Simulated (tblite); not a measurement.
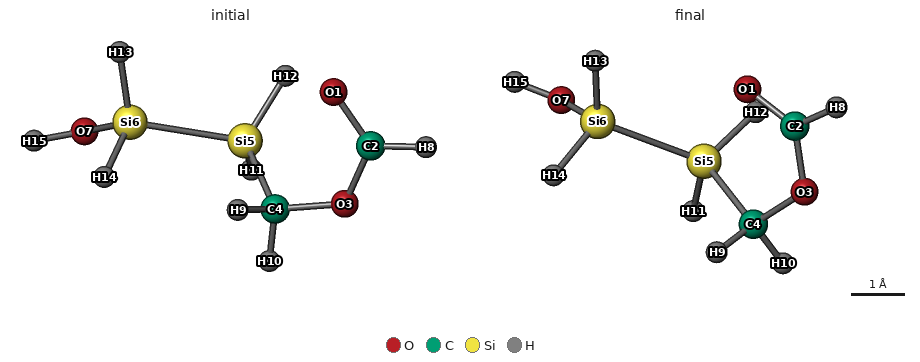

The structure of C2H8O3Si2 before (left) and after (right) a relaxation, at one scale.

The picture is a ball-and-stick view, seen at a tilt.

These are results of tblite 0.8.0, GFN2-xTB geometry optimisation, gas phase, not measurements. 

> Summarise the run.

After 133 geometry steps the energy has fallen by 23.4 kcal/mol. The largest move after the best rigid fit is that of H8, 1.26 Å. By element the largest moves are H 1.26 Å, O 1.12 Å, C 0.78 Å, Si 0.42 Å. Some distances before and after: O1–Si5 3.162 → 2.528 Å, C4–Si5 1.848 → 1.934 Å, Si6–O7 1.711 → 1.631 Å, C2–O3 1.376 → 1.296 Å. Bond angles that change, for instance: Si5–Si6–O7 111.7° → 99.5°, Si5–Si6–H13 109.0° → 119.7°, Si6–O7–H15 111.9° → 122.3°. Among other motions, groups turn about C4–Si5 by about 55°, O3–C4 by about 35°, Si5–Si6 by about 35°. Cost: 0.95 s on 1 thread of Arm Neoverse V1 (shared host).
